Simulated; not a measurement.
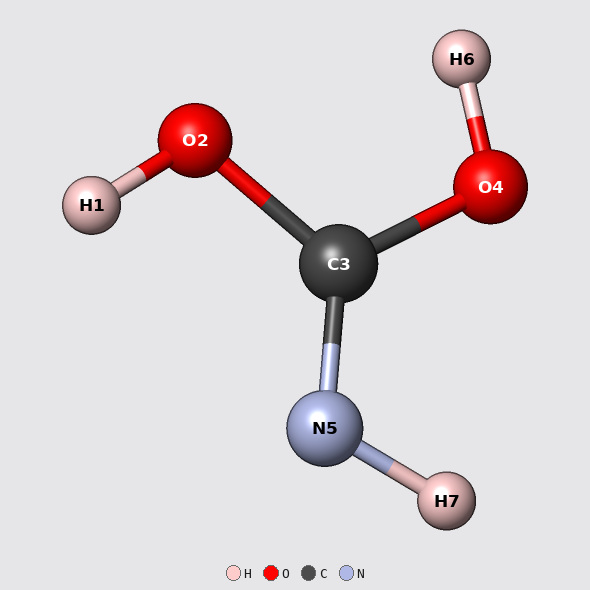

Sticks follow a distance rule. Harmonic vibrations computed with RKS PBE0-D4/def2-TZVP at a stationary point of the same level.

Minimum or transition state?

Answer. A minimum: no imaginary frequency, and the lowest mode lies at 402 cm⁻¹.

List the wavenumbers.

Answer. 15 modes: 402, 535, 536, 548, 747, 812, 982, 1099, 1212, 1264, 1469, 1822, 3577, 3827, 3831 cm⁻¹.

Time and hardware: the PBE0-D4/def2-TZVP vibrational analysis behind this (7 atoms in its input) took 36 s of wall time on 4 threads of Arm Neoverse V1. The host was shared, so the time is rough. The program was a development build.
